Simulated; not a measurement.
# States layer by layer in VGe₂P₄ monolayer

The density of states of VGe₂P₄ monolayer, projected onto the atoms of each layer (PBE-D3(BJ), 18 × 18 k-points in the plane). Symbols along the top name the layers, the dashed line is the Fermi level. The brightest or darkest 1 % of values share one colour.

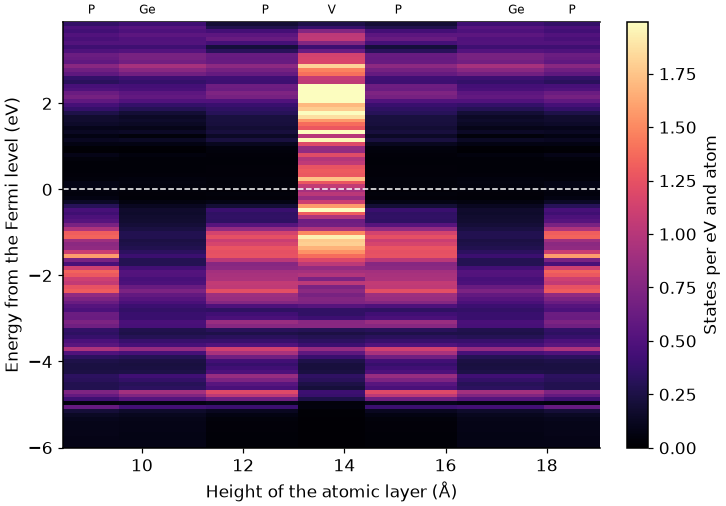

Within 1 eV of the Fermi level the V layer at 13.7 Å has the most states, 1.14 per eV and atom, and the Ge layers at 10.1 and 17.4 Å the fewest, 0.08. Only some of the empty bands were computed, so the map stops below the last of them and may lack states near its top. The sheet is a model: the run doesn't tell whether it can be made.

Cost of the run (SCF, bands and DOS, PBE-D3(BJ), spin-polarised, VGe2P4, 7 atoms, k-mesh 18×18×1, cutoff 420 eV): 29 s of wall time on 4 threads of Intel Xeon Platinum 8488C (Sapphire Rapids), shared host.
